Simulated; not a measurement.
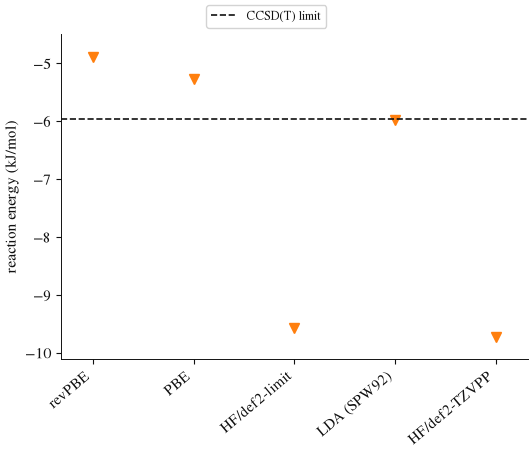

Electronic reaction energy of CH₅FOSn (C[O][SnH2][F]) + Si₂H₆O (O[SiH2][SiH3]) → SnH₃OF ([OH][SnH2][F]) + CH₈OSi₂ (CO[SiH2][SiH3]) (SMILES in brackets) at several levels (functionals in def2-TZVPP unless a basis is named), isolated molecules at PBE0-D4 triple-zeta geometries, minima by their frequencies, no zero-point or thermal terms. The line is frozen-core CCSD(T) at the basis limit (MP2 extrapolated from triple and quadruple zeta, plus CCSD(T) less MP2 in a smaller set). Core potentials past Kr.

What do zero-point energy and temperature add?

Answer. Zero-point change 0.2 kJ/mol; at 298.15 K and 1 bar the CCSD(T) limit plus thermal terms gives an enthalpy of reaction of −5.7 and a free energy of −5.7 kJ/mol (harmonic PBE0-D4 modes, ideal gas).

What range do the values span, the line included?

Answer. From −9.7 kJ/mol (HF/def2-TZVPP) to −4.9 kJ/mol (revPBE).

Caveats: outer-core shells are correlated without core-valence functions, which makes the correlated values less sure; spin-orbit coupling is left out, and with Sn it can shift these values; one conformer of each flexible molecule.
